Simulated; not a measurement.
Geometry relaxation of Si₂H₆ClO₂F₃

The run: geometry relaxation of Si₂H₆ClO₂F₃. Method and program: RKS PBE-D4/def2-SVP.

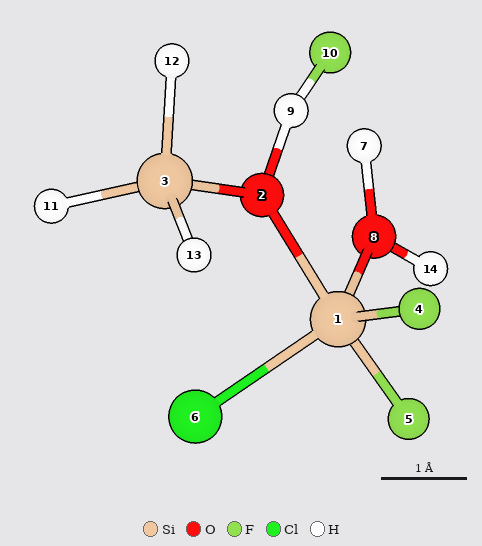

Fig. 1: The starting structure (ball-and-stick view, seen at a tilt; atoms are numbered from 1 in the order of the input).

Input file:
```yaml
crystal:
  periodic: [false, false, false]
  atoms:
    - {symbol: Si, position_ang: [-0.252571, 0.581428, 1.117735]}
    - {symbol: O, position_ang: [-0.017794, -0.134536, -0.512208]}
    - {symbol: Si, position_ang: [-1.105964, -0.186191, -1.795594]}
    - {symbol: F, position_ang: [-0.052648, 2.055786, 0.554943]}
    - {symbol: F, position_ang: [-0.231531, 0.998595, 2.693378]}
    - {symbol: Cl, position_ang: [-2.182970, -0.149311, 1.202331]}
    - {symbol: H, position_ang: [1.858385, -0.657421, 0.671554]}
    - {symbol: O, position_ang: [1.227043, -0.318178, 1.488550]}
    - {symbol: H, position_ang: [1.100859, -0.546225, -0.715780]}
    - {symbol: F, position_ang: [2.155485, -0.913646, -0.545386]}
    - {symbol: H, position_ang: [-1.948860, -1.397520, -1.706478]}
    - {symbol: H, position_ang: [-0.244762, -0.256078, -3.000132]}
    - {symbol: H, position_ang: [-1.921704, 1.045466, -1.798046]}
    - {symbol: H, position_ang: [1.617031, -0.122169, 2.345432]}
basis:
  gaussian: {orbitals: def2-SVP}
hamiltonian: {xc: pbe, dispersion: d4}
relax: {f_tol: 0.01, max_steps: 60, escape_saddle: true}
```

Launch command:
```bash
dft run in.yaml --threads 4 --pin off --events-out ev --progress --plain --max-ram 66560MiB --backend cuda --devices 0, --max-vram 37GiB
```

The program's output:
```
Error: invalid value for `relax.escape_saddle`: a Gaussian basis doesn't support `true`; leave it out, and run phonons on the result
```

Outcome:

```tsv
quantity	value
outcome	refused by the program
hardware	4 CPU threads and a GPU, shared host
```

What went wrong:

The program refused the input: “invalid value for `relax.escape_saddle`: a Gaussian basis doesn't support `true`; leave it out, and run phonons on the result”

The PBE-D4/def2-SVP relaxation behind this (14 atoms in its input) lasted 0.05 s of wall time on one NVIDIA H100 GPU, with 4 threads of AMD EPYC 7R13. The machine and GPU were shared with other jobs. The program was a development build.
